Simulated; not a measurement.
# GaP(110) slabs: ionisation potential against thickness (PBEsol, PAW set soft_1)

How thick must GaP(110) slabs be for steady band edges?

All values are computed: unnamed code, PBEsol, plane waves, PAW set soft_1, scalar-relativistic unless marked; slabs or sheets with vacuum, the vacuum level from the planar mean of the electrostatic potential. 1×1 cells on a fixed bulk lattice, relaxed; L is the slab's thickness including one mean plane spacing.

| L (Å) | planes | ionisation potential (eV) | affinity (eV) | gap (eV) |
| --- | --- | --- | --- | --- |
| 10 | 5 | 5.36 | 4.48 | 0.88 |
| 13.8 | 7 | 5.32 | 4.46 | 0.86 |
| 17.8 | 9 | 5.31 | 4.34 | 0.97 |
| 21.6 | ? | ? | ? | ? |
| 29.2 | 15 | 5.30 | 4.32 | 0.98 |

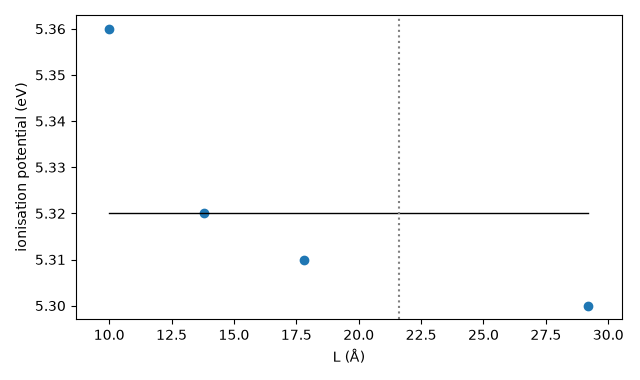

The shown rows (points), the fit (line) and the place of the withheld row (dotted).

**Fit.** The shown values lie within 0.04 eV of their mean, 5.32 eV, drifting one way as the slab thickens. The mean serves as the estimate. The gap goes from 0.88 to 0.98 eV, so it doesn't close as confined bulk bands would. In the thickest slab the lowest empty level (38 % in the top region, 1 % in the middle) keeps to the faces, so a surface state forms that edge.

**The withheld row.** The prediction is the mean = 5.32 eV. The run gave planes 11, ionisation potential 5.31 eV, affinity 4.34 eV, gap 0.97 eV. The miss in ionisation potential is -0.01 eV, within the scatter of the fitted rows.

Kohn–Sham gaps are too small, so the affinities are too large and the ionisation potentials usually too small; differences between like compounds are more trustworthy than the values.

Measured cost of this study's runs, whether or not they are used above (PBEsol, GaP, cutoff 420 eV), on shared hosts:

| run | atoms | k-mesh | hardware | wall time |
| --- | --- | --- | --- | --- |
| relaxation of atoms | 10 | 6×4×1 | 4 threads of Intel Xeon at 2.50GHz (Skylake/Cascade Lake) | 83 s |
| SCF, states at listed k-points and DOS | 10 | 8×6×1 | 4 threads of Intel Xeon at 2.50GHz (Skylake/Cascade Lake) | 1.8 min |
| relaxation of atoms | 14 | 6×4×1 | 4 threads of Intel Xeon at 2.50GHz (Skylake/Cascade Lake) | 2.1 min |
| SCF, states at listed k-points and DOS | 14 | 8×6×1 | 4 threads of Intel Xeon at 2.50GHz (Skylake/Cascade Lake) | 2.6 min |
| relaxation of atoms | 18 | 6×4×1 | 4 threads of Arm Neoverse V2 | 83 s |
| SCF, states at listed k-points and DOS | 18 | 8×6×1 | 4 threads of Arm Neoverse V2 | 2.6 min |
| relaxation of atoms | 22 | 6×4×1 | 4 threads of Arm Neoverse V1 | 2.6 min |
| SCF, states at listed k-points and DOS | 22 | 8×6×1 | 4 threads of Arm Neoverse V1 | 4.6 min |
| relaxation of atoms | 30 | 6×4×1 | 4 threads of Arm Neoverse V1 | 5.2 min |
| SCF, states at listed k-points and DOS | 30 | 8×6×1 | 4 threads of Arm Neoverse V1 | 9.3 min |
